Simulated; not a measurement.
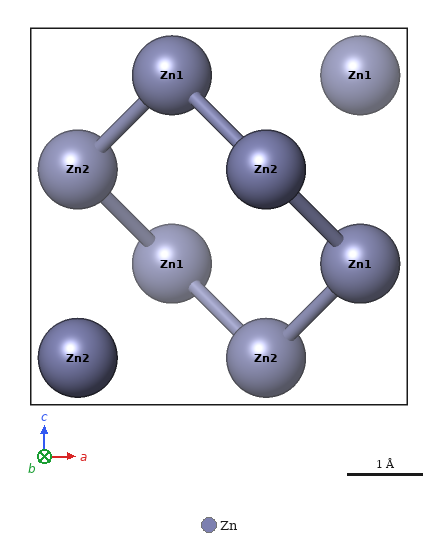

**Figure 1.** The structure as given in the input (ball-and-stick view of the cell 4 times as large as that of the calculation, set on its symmetry axes, along the b axis; atoms are numbered from 1 in the order of the input). Near neighbours in the crystal (not all of them lie inside the picture): Zn has 4 Zn at 2.19 Å.

## Single-point calculation, with input and output: Zn

- system: Zn (Fd-3m, 2 atoms in the cell)
- method: DFT, PBE, norm-conserving pseudopotentials, the program's default files, scalar-relativistic, no spin polarisation

Its volume is 0.65 times that of the source entry. It belongs to a series of runs on one base structure; here: volume scaled by 0.65, norm-conserving files. Figures and captions count atoms from 1; the log counts them from 0 in places.

Input
```yaml
crystal:
  lattice:
    - [0.0, 2.5252092725, 2.5252092725]
    - [2.5252092725, 0.0, 2.5252092725]
    - [2.5252092725, 2.5252092725, 0.0]
  atoms:
    - { symbol: Zn, position: [-0.125, -0.125, -0.125] }
    - { symbol: Zn, position: [0.125, 0.125, 0.125] }
kpoints:
  mp_grid: { grid: [12, 12, 12] }
scf:
  occupations: { method: fermi_dirac, width: 0.05 }
hamiltonian:
  xc: pbe
  pseudopotentials: { kind: nc }
output:
  forces: true
  stress: true
  eigenvalues: true
```

Machine: 1 thread of Intel Xeon (Granite Rapids), 64 GiB of memory available, shared host.

Run as:
```bash
dft run input.yaml --threads 1 --pin off --max-ram 2048MiB --backend cpu --events-out ev --progress --plain --runs-dir out
```

What the program printed
```
Engine: dft, x86_64-unknown-linux-gnu
Pseudopotentials: kind: nc
Pseudopotential: Zn, nc, valence charge 20, recommended cutoff 1142.878222 eV (normal), Zn.nc.paw
Functional definition: PBE
  parameter kappa = 0.804
  parameter beta = 0.06672455060314922
  exchange = pbe_x(kappa = kappa, mu = beta*pi^2/3)
  correlation = pbe_c(beta = beta)
Crystal: 2 atoms, lattice volume = 32.205 Å³
Basis set: ecut = 1142.878222 eV, 2741 PW (Γ), exchange–correlation on 80×80×80 points (8 copies of the dense FFT grid, shifted against one another)
Bands: 24, of which v1, the nominal top of the filled ones, is band 20 counted from 1 (19 counted from 0)
Symmetry: 48 space group operations
Space group: Fd-3m (ITA 227), of the structure as read, at distance tolerance 3.2e-5 Å
k-points: 72 of 1728
Non-local potential: Zn, projectors of the file, l = 0: 2, l = 1: 2, l = 2: 2, l = 3: 1
Initial density: superposition of atomic densities (chi_scale 0.1, normalization cell)
Initial wavefunctions: pseudopotential atomic-orbital guess
Functional: x = pbe(κ = 0.804, μ = 0.2195149727645171), c = pbe(β = 0.06672455060314922)
SCF iter   1: F=—  HF=-11373.163411 eV  |F-HF|=—  |Δ(HF+E_count)|=         —  Δρ=5.46e-2  dr2=6.83e-1  ethr=3.10e-3  ⟨swp⟩=5.2  Hψ=6814  notcnv=0
preconditioner: auto → LDOS  [metal: Δε(μ)=0.031 eV  Ē_g=12.372 eV  σ=0.050 eV  W_gap=0.15  n_scr=14 (ndim 8)  ℏωp=32.1 eV  f_vac=0.064  D(μ)=0.89/eV (n_scr^D=8)  β→1.0]
SCF iter   2: F=—  HF=-11372.950017 eV  |F-HF|=—  |Δ(HF+E_count)|=   2.13e-1  Δρ=2.15e-2  dr2=4.00e-2  ethr=1.71e-3  ⟨swp⟩=2.6  Hψ=3512  notcnv=0  defer=14
SCF iter   3: F=—  HF=-11372.940420 eV  |F-HF|=—  |Δ(HF+E_count)|=   9.60e-3  Δρ=2.24e-3  dr2=1.21e-3  ethr=1.00e-4  ⟨swp⟩=2.2  Hψ=3629  notcnv=0  defer=14
SCF iter   4: F=—  HF=-11372.940399 eV  |F-HF|=—  |Δ(HF+E_count)|=   2.18e-5  Δρ=3.47e-4  dr2=3.33e-5  ethr=3.02e-6  ⟨swp⟩=2.1  Hψ=2628  notcnv=0  defer=14
SCF iter   5: F=—  HF=-11372.940406 eV  |F-HF|=—  |Δ(HF+E_count)|=   7.46e-6  Δρ=5.82e-5  dr2=9.93e-7  ethr=8.34e-8  ⟨swp⟩=2.3  Hψ=3018  notcnv=0  defer=14
SCF iter   6: F=-11372.940406 eV  HF=-11372.940406 eV  |F-HF|=4.53e-9  |Δ(HF+E_count)|=   5.53e-8  Δρ=8.80e-6  dr2=1.11e-8  ethr=2.50e-10  ⟨swp⟩=6.8  Hψ=7289  notcnv=0
SCF 1 converged in 6 iterations: F = -11372.940406 eV  dr2 = 1.11e-8
```

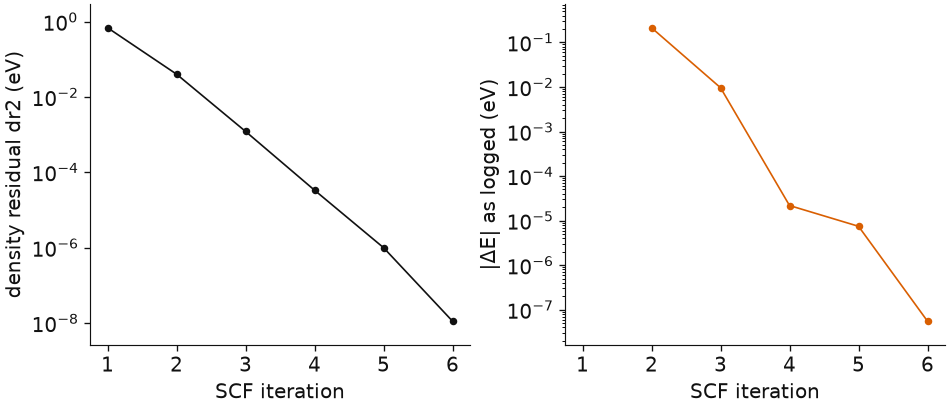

**Figure 2.** Convergence of the self-consistent field: density residual dr2 and size of the energy change against the SCF iteration. The residual falls at every step.

```
SCF converged after 6 iterations
Free energy (F): -11372.940406 eV
Harris-Foulkes:  -11372.940406 eV  (|F-HF|=4.53e-9)
Internal energy: -11372.932726 eV  (E = F + TS)
E sigma→0 (E₀):  -11372.936566 eV
Entropy (-TS):   -0.007680 eV (-3.840 meV/atom)
Fermi energy:    13.570056 eV
--- Per-component energies (eV) ---
  E_band       = -1109.020745
  E_kinetic    = 5016.691701
  E_local      = -10692.095570  (includes V_loc(G=0)·N_el)
  E_nonlocal   = -2606.882258
  E_hartree    = 4276.118516
  E_xc         = -1223.275707
  E_vxc        = -1378.969813  (∫ρ·V_xc dr)
  E_ewald      = -6143.489409
  E_smearing   = -0.007680  (= −TS)
  E_closure    = -0.000000  (closes the sum)
  Σ components = -11372.940406   (vs F -11372.940406, Δ=0.00e0)
--- Forces (eV/Å), atoms counted from 1 ---
  atom   1  Zn    -0.00000000     0.00000000     0.00000000
  atom   2  Zn     0.00000000     0.00000000    -0.00000000
  max |Σ_I F_I| component: 6.48e-17 eV/Å
--- Stress (GPa, compression-positive) ---
       33.806326       0.000000       0.000000
        0.000000      33.806326      -0.000000
        0.000000       0.000000      33.806326
  P = ⅓ Tr σ = 33.8063 GPa (338.063 kbar)
--- Band table (eV; the first three rows and the last of 72) ---
  k-point 0: bands = ["-113.2350", "-113.1885", "-67.4441", "-67.4441", "-67.4441", "-67.3355", "-67.3355", "-67.3355", "3.6680", "5.0017", "5.0017", "5.0017", "5.0513", "5.0513", "6.1634", "6.1634", "6.1634", "6.6839", "6.6839", "21.1555", "21.1555", "21.1555", "22.3206", "22.3206"]
  k-point 1: bands = ["-113.2344", "-113.1891", "-67.4448", "-67.4448", "-67.4436", "-67.3361", "-67.3348", "-67.3348", "3.7853", "4.9487", "4.9487", "5.0060", "5.1204", "5.1204", "6.1546", "6.1578", "6.1578", "6.6859", "6.6859", "19.3447", "20.6062", "20.6062", "22.9416", "22.9416"]
  k-point 2: bands = ["-113.2327", "-113.1908", "-67.4466", "-67.4466", "-67.4422", "-67.3376", "-67.3331", "-67.3331", "4.1194", "4.9048", "4.9048", "5.0232", "5.2032", "5.2032", "6.1465", "6.1509", "6.1509", "6.6882", "6.6882", "16.9316", "19.8418", "19.8418", "22.9668", "23.7295"]
  k-point 71: bands = ["-113.2117", "-113.2117", "-67.4628", "-67.4628", "-67.3901", "-67.3901", "-67.3172", "-67.3172", "4.7495", "4.7495", "5.2808", "5.2808", "5.6576", "5.6576", "5.9029", "5.9029", "6.8257", "6.8257", "10.7530", "10.7530", "12.9594", "12.9594", "23.9611", "23.9611"]
```

Summary

- outcome: converged
- space group (tolerance 0.01 Å): Fd-3m (227)
- electrons treated: 40
- free energy: −11372.9404 eV
- Fermi energy: 13.570 eV
- pressure: 33.81 GPa
- largest force (length of the vector): under 0.001 eV/Å
- wall time: 4.7 s
- peak memory: 0.43 GiB

Notes

The cell is under a pressure of 34 GPa at this level, so it is not at its equilibrium volume.
